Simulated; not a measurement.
# Bi on the In site in InP: how the atoms around it move

Bi on the In site in InP, a crystal with space group F4̄3m: charge state −1, in a supercell of 54 atoms whose total spin moment was set to 1 μB. The atoms were relaxed with r²SCAN.

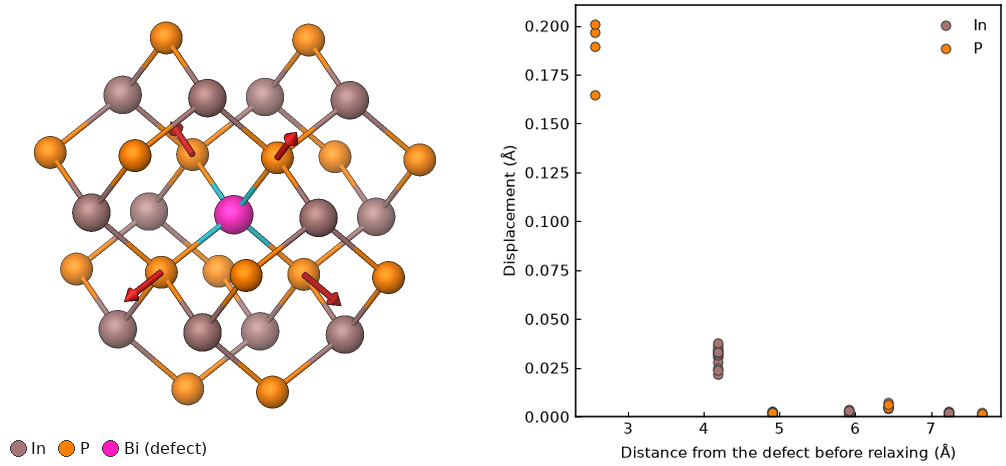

Left: the surroundings of the defect before relaxing, with arrows 7 times as long as the displacements. Right: how far each other atom moves.

The nearest neighbours of the Bi atom are four P. Their distance from it grows from 2.56 to 2.75 Å on average. The largest displacement of another atom is 0.20 Å; beyond 6.3 Å, half the shortest distance between a defect and its periodic image, no atom moves by more than 0.01 Å.

Cost of the run (relaxation of atoms, r2SCAN, spin-polarised, In26BiP27, 54 atoms, charge -1, k-mesh 2×2×2, cutoff 500 eV): 19 min of wall time on 4 threads of Arm Neoverse V2, shared host.
